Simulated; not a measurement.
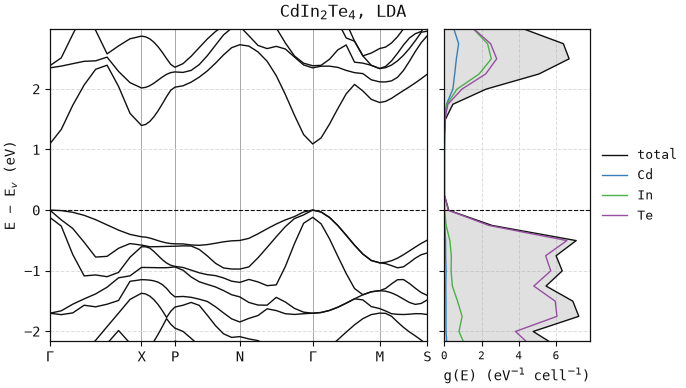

Write a caption that states what the plot shows.

Band structure and density of states of CdIn2Te4, space group I-4 (No. 82), 7 atoms in the cell, a structure borrowed from another compound. Method: DFT with LDA, PAW plane waves, no spin polarisation, 5×5×4 k mesh, Fermi-Dirac smearing of 0.1 eV. Energies are counted from the top of the valence band. The path runs straight from each named point to the next. The partial curves are projected on Löwdin-orthogonalised atomic shells.

A semiconductor. The gap along this path is 1.09 eV and direct: both edges lie at Γ. Two bands meet at the valence-band top at Γ: it is doubly degenerate (spin aside). The next level lies only 0.12 eV lower. The top valence band spans 0.9 eV and the lowest conduction band 1.6 eV. The direct gaps are 3.23 eV at N, 2.58 eV at P and 2.65 eV at M.

The structure was built from a prototype or by substitution, so it need not be a known phase. The atoms aren't at rest in this cell (largest force 1.5 eV/Å), so the relaxed material can differ. Spin-orbit coupling is left out, which matters for Te.

Timing: the run behind this (7 atoms in its input) took 4.3 min of wall time on one thread (processor not recorded). The program was a development build.
